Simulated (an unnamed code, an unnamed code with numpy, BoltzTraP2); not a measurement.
## Sr2TeSe (invented, started as CuAu-ordered zincblende): Seebeck coefficient, 600 K against p-type doping, fitted and tested on a withheld row

System: Sr2TeSe (invented, started as CuAu-ordered zincblende), 1 Se, 1 Te and 2 Sr in the cell, space group P-4m2. Cell as run: a = 5.056, b = 5.056, c = 7.003 Å, angles 90.0, 90.0, 90.0°, 4 atoms. From the study “Sr2TeSe (invented, started as CuAu-ordered zincblende): band edges, effective masses and transport”.

Method: DFT PBEsol, scalar-relativistic, plane waves, PAW (unnamed code). Settings shared by all rows: cutoff 420 eV. Semilocal functionals usually give gaps that are too small, and light masses that are too light along with them. Spin–orbit coupling is left out, which can shift and split bands of the heavier elements. The structure was built on a prototype and is not known to exist; its stability against other structures was not tested.

Boltzmann transport in rigid bands with a constant relaxation time, without phonon drag. Mean of the diagonal.

Results; the value marked ? is withheld:

| p-type doping (cm⁻³) | Seebeck coefficient, 600 K (μV/K) |
| --- | --- |
| 1.000e17 | 1027.4 |
| 1.000e18 | 829.0 |
| 3.000e18 | 734.3 |
| 1.000e19 | ? |
| 3.000e19 | 535.9 |
| 1.000e20 | 432.1 |
| 3.000e20 | 337.5 |
| 1.000e21 | 234.1 |

**Question.** What Seebeck coefficient, 600 K should the row at p-type doping = 1.000e19 cm⁻³ hold? Fit a suitable law to the other rows.

**Law.** For a non-degenerate semiconductor the Seebeck coefficient moves by (k/e) ln 10 = 198 μV/K for each decade of carriers, a straight line in log10 n. Only rows with |S| over 200 μV/K (a picked bound, near the onset of degeneracy) and past any maximum of |S| are used. In symbols, S = c0 + c1 log10 n, with Seebeck coefficient, 600 K in μV/K.

**Fit.** Least squares on 7 rows: the means are 19.2044 for log10 n and 590.043 for the value; the sums about the means are Sxx = 12.39 and Sxy = -2457.78. So c1 = Sxy/Sxx = -198.367 and c0 = 590.043 − c1 × 19.2044 = 4399.57.

| p-type doping (cm⁻³) | log10 n | computed | fit | computed − fit |
| --- | --- | --- | --- | --- |
| 1.000e17 | 17 | 1027.4 | 1027.33 | 0.07 |
| 1.000e18 | 18 | 829.0 | 828.96 | 0.04 |
| 3.000e18 | 18.477 | 734.3 | 734.34 | -0.04 |
| 3.000e19 | 19.477 | 535.9 | 535.98 | -0.08 |
| 1.000e20 | 20 | 432.1 | 432.23 | -0.13 |
| 3.000e20 | 20.477 | 337.5 | 337.61 | -0.11 |
| 1.000e21 | 21 | 234.1 | 233.86 | 0.24 |

The slope is -198 μV/K a decade, 100 % of the non-degenerate 198.

**Prediction.** At p-type doping = 1.000e19 cm⁻³, log10 n = 19, so the law predicts 630.60 μV/K. The computed value is 630.5 μV/K, 0.10 below the prediction (under 0.1 % of it). The row lies between fitted rows, so this is an interpolation. The miss is about equal to the rms residual of the fit, 0.12.

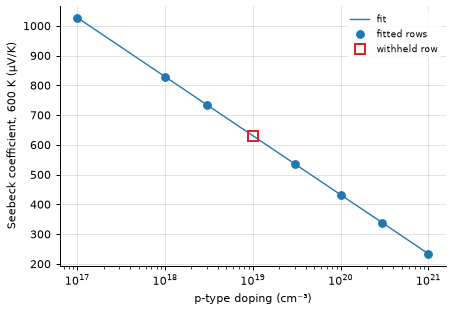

The rows, the fitted law and the withheld row.

Measured cost of this study's runs, whether or not they are used above (unnamed code, PBEsol, Sr2TeSe, 4 atoms, cutoff 420 eV), all on 2 threads of Arm Neoverse V2, shared host:

| run | k-mesh | dense mesh | runs | wall time |
| --- | --- | --- | --- | --- |
| SCF | 4×4×4 | – | 1 | 4.6 s |
| cell relaxation | 4×4×4 | – | 1 | 20 s |
| cell relaxation | 6×6×4 | – | 2 | 37 to 44 s each |
| SCF, dense-mesh levels and bands, from a saved state | 6×6×4 | 12×12×8 | 1 | 46 s |
| SCF and states at listed k-points, from a saved state | 6×6×4 | – | 1 | 56 s |

[Hosts, paths, dates, database ids (printed as entryN), source tags and the programs' standing remarks are cut or masked in the printed files.]
